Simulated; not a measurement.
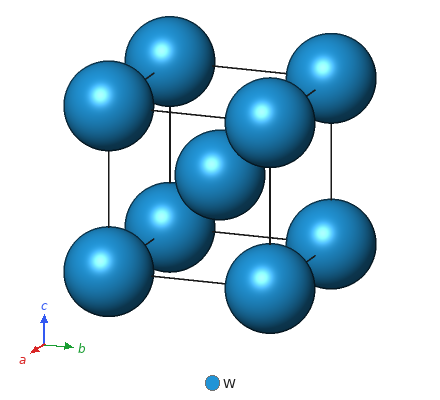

W (Im-3m, No. 229): the geometry given to an electronic-structure calculation, possibly off equilibrium.

```
W
1.0
     3.16826    0.00000    0.00000
     0.00000    3.16826    0.00000
     0.00000    0.00000    3.16826
W
2
Direct
  0.00000 0.00000 0.00000
  0.50000 0.50000 0.50000
```

**What will an iDPC-like image along [110] show? Simulated as the projected potential of neutral atoms (B = 0.3 Å²) blurred by a 0.78 Å probe, the thin-sample limit of integrated differential phase contrast. The display is stretched by a gamma of 0.65; percentages refer to the linear signal. Shot noise and the speckle of an amorphous layer were added.**

The columns repeat on a rectangular net of 1.58 × 2.24 Å (plane group p2mm). All columns are alike (W). The shortest distance between visible columns is 1.58 Å in projection. Along the beam the structure repeats every 4.48 Å (by the cell; the image doesn't show it).

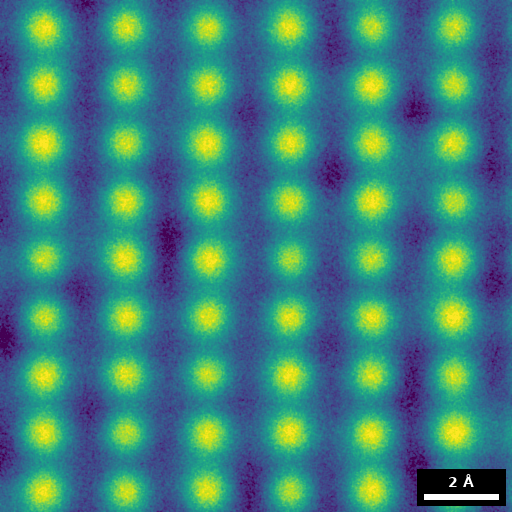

The simulated image.

Time and hardware: a run of the r2SCAN single point behind this needed 13 s on 2 threads (processor not recorded). The program was a development build.
